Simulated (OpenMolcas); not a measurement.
**PBE0/def2-SVP run of CH3BO (Borane carbonyl)**

Aim: the vertical singlet–triplet gap of CH3BO (Borane carbonyl) at PBE0/def2-SVP, from 2 runs. 

The results are computed with OpenMolcas 26.06.

## (1) The system as given

CH3BO: 6 atoms, total charge 0, spin state singlet. SMILES: `[BH3-]C#[O+]`. Geometry: relaxed at GFN2-xTB.

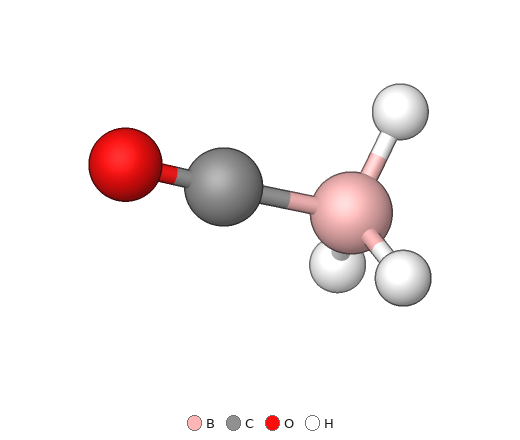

Viewed from a chosen angle; boron pink, carbon grey, oxygen red, hydrogen white.

## (2) A single-point energy at PBE0/def2-SVP

File job.inp:

```
&GATEWAY
BasLib
$CurrDir
Coord
6
bohr
B     -0.50610645     0.74744337    -0.36466045
C      0.91111255    -1.41570722     0.66437101
O      2.04288843    -3.06368069     1.47842723
H     -2.68569767     0.28574549    -0.12317235
H      0.09966416     0.93193734    -2.51634041
H      0.13812008     2.51424281     0.86137496
Basis
def2-SVP
Group
NoSym
&SEWARD
GridInput
Grid=UltraFine
End of Grid
&SCF
KSDFT
PBE0
PrOrbitals
0
```

The basis set def2-SVP is read from a file made from the Basis Set Exchange's data (not shown).

Command:

```console
$ export MOLCAS_MEM=1860
$ pymolcas job.inp > job.log
```

The program printed (excerpt; [...] marks lines left out):

```text
--- Start Module: gateway ---
[...]
--- Stop Module: gateway /rc=_RC_ALL_IS_WELL_ ---
--- Start Module: seward ---
[...]
      Basis functions           57
--- Stop Module: seward /rc=_RC_ALL_IS_WELL_ ---
--- Start Module: scf ---
[...]
       Convergence after  12 Iterations
[...]
::    Total KS-DFT energy                            -139.6889765639
[...]
      Total spin, S                                     0.0000000000
[...]
      Total electronic charge=   22.000000
      Total            charge=   -0.000000
[...]
      Dipole Moment (debye):
      Origin of the operator (angstrom)=    0.4479   -0.6799    0.3250
                   X=  6.4043E-01               Y= -1.0003E+00               Z=  4.6742E-01           Total=  1.2764E+00
      Quadrupole Moment (debye*angstrom):
[...]
--- Stop Module: scf /rc=_RC_ALL_IS_WELL_ ---
[...]
```

It took 9.3 s on 1 thread of Intel Xeon Platinum 8488C (Sapphire Rapids), shared host; peak memory 0.39 GiB.

## (3) The triplet

File job.inp:

```
&GATEWAY
  BasLib = $CurrDir
  Coord
  6
  bohr
  B     -0.50610645     0.74744337    -0.36466045
  C      0.91111255    -1.41570722     0.66437101
  O      2.04288843    -3.06368069     1.47842723
  H     -2.68569767     0.28574549    -0.12317235
  H      0.09966416     0.93193734    -2.51634041
  H      0.13812008     2.51424281     0.86137496
  Basis = def2-SVP
  Group = NoSym

&SEWARD
  GridInput
  Grid=UltraFine
  End of Grid

&SCF
  UHF
  Spin = 3
  KSDFT = PBE0
  PrOrbitals = 0
```

The basis set def2-SVP is read from a file made from the Basis Set Exchange's data (not shown).

Command:

```console
$ export MOLCAS_MEM=1860
$ pymolcas job.inp > job.log
```

The program printed (excerpt; [...] marks lines left out):

```text
--- Start Module: gateway ---
[...]
--- Stop Module: gateway /rc=_RC_ALL_IS_WELL_ ---
--- Start Module: seward ---
[...]
      Basis functions           57
--- Stop Module: seward /rc=_RC_ALL_IS_WELL_ ---
[...]
--- Start Module: scf ---
[...]
       Convergence after  35 Iterations
[...]
::    Total KS-DFT energy                            -139.4632813197
[...]
      Total spin, S                                     1.0032698435
[...]
      Total electronic charge=   22.000000
      Total            charge=   -0.000000
[...]
      Dipole Moment (debye):
      Origin of the operator (angstrom)=    0.4479   -0.6799    0.3250
                   X= -1.1987E+00               Y=  9.1711E-01               Z= -8.9124E-01           Total=  1.7528E+00
      Quadrupole Moment (debye*angstrom):
[...]
--- Stop Module: scf /rc=_RC_ALL_IS_WELL_ ---
[...]
```

It took 34 s on 1 thread of Intel Xeon Platinum 8488C (Sapphire Rapids), shared host; peak memory 0.39 GiB.

## (4) Outcome

Level: PBE0/def2-SVP.

| quantity | value |
| --- | --- |
| singlet: total energy | -139.68898 Eh |
| singlet: dipole moment | 1.28 D |
| singlet: HOMO energy | -9.57 eV |
| singlet: LUMO energy | -1.39 eV |
| singlet: HOMO–LUMO gap | 8.18 eV |
| triplet: total energy | -139.46328 Eh |
| triplet: dipole moment | 1.75 D |
| triplet: HOMO energy (highest over α and β) | -3.44 eV |
| triplet: ⟨S²⟩ | 2.010 |
| vertical energy of the triplet above the singlet | 6.141 eV |

In words: At this shape the triplet lies 6.14 eV (142 kcal/mol) above the singlet. Mulliken charges (singlet) run from -0.40 on B1 to +0.35 on C2.
